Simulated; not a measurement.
# Density of states of glassy 73SiO₂-27K₂O (mol %)

Glassy 73SiO₂-27K₂O (mol %). The cell has 90 atoms. It was melted and quenched with a classical force field, then relaxed with the functional used here. A PBE calculation by the program (a plane-wave cutoff of 420 eV and the Γ point alone). The curves show what each element contributes.

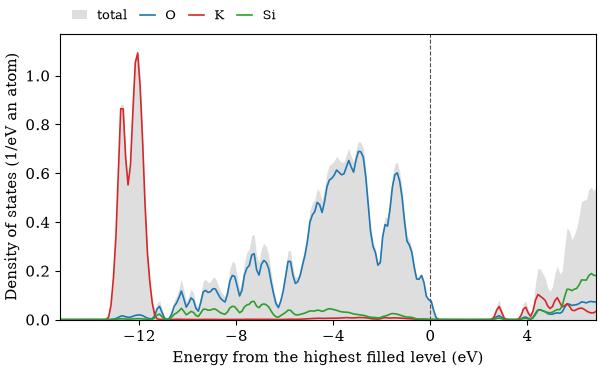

Filled and empty levels are 2.8 eV apart. Only the Γ point was run; other k-points may narrow this a little. The uppermost 1.5 eV of filled states are almost all O p. Above the gap the curves fall short of the total, since atomic orbitals describe the empty states only in part. The lone peak at 2.8 eV is a single level: the Γ point catches only the bottom of that band, and more k-points would fill the empty stretch above it. PBE as a rule gives too small a gap. Another cell of the same composition would give somewhat different levels, above all at the edges of the gap, where single levels can stand apart from the rest.

Cost of the run (SCF and DOS, PBE, K8Si11O26, 90 atoms, k-mesh 1×1×1, cutoff 420 eV): 20 s of wall time on 4 threads of Intel Xeon 6975P-C (Granite Rapids), shared host.
